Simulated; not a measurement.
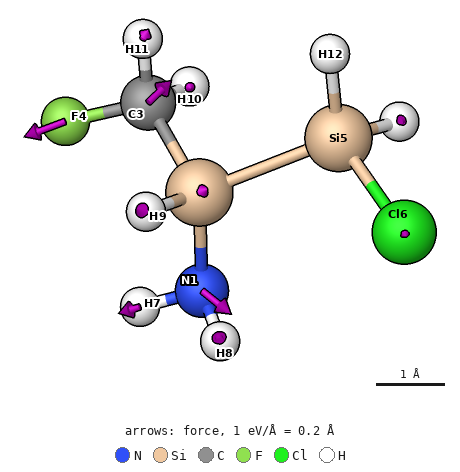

Starting geometry of CH₇ClFNSi₂ with the computed forces as purple arrows. The picture is a ball-and-stick view, seen at a tilt.

The run was meant to prepare an end point of a later path (inversion) calculation, from a guessed geometry; whether the relaxed structure still is that end point isn't judged here.

Theory: RKS PBE-D4/def2-SVP.

The input:
```yaml
crystal:
  periodic: [false, false, false]
  atoms:
    - { symbol: "N", position_ang: [-1.6036, -0.9274, 0.5318] }
    - { symbol: Si, position_ang: [-0.3618, -0.1451, -0.3318] }
    - { symbol: C, position_ang: [1.06, -1.2687, -0.562] }
    - { symbol: F, position_ang: [0.7541, -2.3969, -1.1826] }
    - { symbol: Si, position_ang: [0.4855, 1.7819, 0.6457] }
    - { symbol: Cl, position_ang: [-1.0142, 3.1778, 0.9387] }
    - { symbol: H, position_ang: [-1.8685, -1.7543, 0.0568] }
    - { symbol: H, position_ang: [-2.4475, -0.2824, 0.4499] }
    - { symbol: H, position_ang: [-0.9469, 0.2205, -1.6042] }
    - { symbol: H, position_ang: [1.5358, -1.5667, 0.431] }
    - { symbol: H, position_ang: [1.866, -0.8211, -1.1443] }
    - { symbol: H, position_ang: [1.5306, 2.4255, -0.1927] }
    - { symbol: H, position_ang: [1.0309, 1.5221, 1.9786] }
basis:
  gaussian: { orbitals: def2-SVP }
hamiltonian:
  xc: pbe
  dispersion: d4
relax:
  f_tol: 0.015
  max_steps: 40
```

Command:
```bash
dft run input.yaml --threads 2 --pin off --max-ram 3072MiB --backend cpu --events-out ev --progress --plain --runs-dir out
```

> Is this structure relaxed? If not, where do the atoms go?

It isn't relaxed: the largest force vector, on F4, is 3.49 eV/Å. The final displacements have little in common with the starting forces (cosine between the two patterns 0.14). The largest move after the best rigid fit is that of Cl6, 0.59 Å. By element the largest moves are Cl 0.59 Å, H 0.54 Å, F 0.27 Å, Si 0.23 Å, N 0.23 Å, C 0.19 Å. Some distances before and after: Si2–C3 1.827 → 1.911 Å, C3–F4 1.323 → 1.403 Å, Si2–H9 1.447 → 1.515 Å, N1–Si2 1.703 → 1.745 Å. Bond angles that change, for instance: N1–Si2–Si5 115.7° → 103.3°, N1–Si2–H9 105.5° → 117.6°, Si2–N1–H8 105.1° → 117.1°. After 15 accepted moves (16 points after the start) the energy has fallen by 14.8 kcal/mol. The largest force component goes from 2.8 to 0.013 eV/Å. The line search rejected the trial step at point 3 of the run, counted from 0.

Run time: the PBE-D4/def2-SVP relaxation behind this (13 atoms in its input) took 61 s (wall time) on 2 threads of Arm Neoverse V1, with a peak memory of 0.19 GiB. The host was shared, so the time is rough. The program was a development build.
